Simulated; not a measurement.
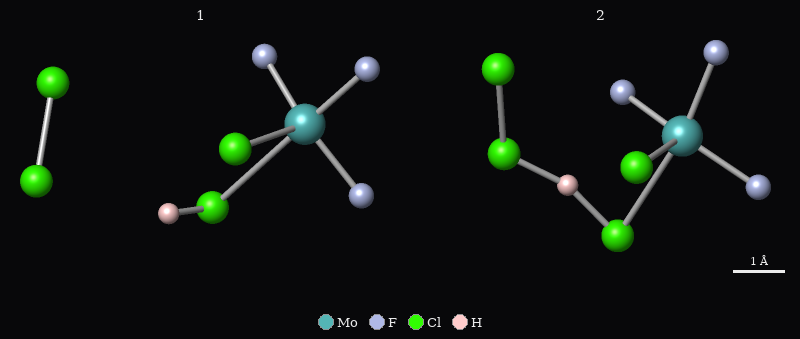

Two geometries of MoHCl4F3, drawn at one scale. One is the start of a relaxation, the other its converged end. The picture is a ball-and-stick view, seen from a free direction.

Method: RHF/def2-SVP. (no spin polarisation; force threshold 0.03 eV/Å; at most 50 steps)

### Which one is relaxed?

Structure 1 is the relaxed one. The run was meant to prepare an end point of a later path (reaction) calculation, from a guessed geometry; whether the relaxed structure still is that end point isn't judged here. A Cl atom moves most after the best rigid fit: 1.67 Å. By element the largest moves are Cl 1.67 Å, F 1.09 Å, H 0.64 Å, Mo 0.50 Å. Near-neighbour distances that change, for instance: Cl–Mo 3.548 → 5.423 Å, Cl–H 1.464 → 2.855 Å, Cl–Cl 2.887 → 3.998 Å, Cl–Mo 2.654 → 2.840 Å. Bonds break, among them: Cl–H (1.46 → 2.86 Å). Among the angles between lasting bonds that change: Mo–Cl–H 71.6° → 96.5°, Cl–Mo–F 166.4° → 178.1°, Cl–Mo–Cl 91.9° → 83.9°. After 29 accepted moves (32 points after the start) the energy has fallen by 1.958 eV. The largest force component goes from 4.3 to 0.029 eV/Å. The line search rejected the trial steps at points 12, 23, 25 of the run, counted from 0. The forces were under the threshold at step 22 (counted from 0), but the run went on from there.

Limits of the set-up: Hartree-Fock leaves out electron correlation.

Time and hardware: the run behind this (9 atoms in its input) took 1.9 min of wall time on 4 threads of Arm Neoverse V1, with a peak memory of 0.6 GiB. Command: `dft run input.yaml --threads 4 --pin off --max-ram 5120MiB --backend cpu --events-out ev --progress --plain --runs-dir out`. The host was shared, and the program was a development build.
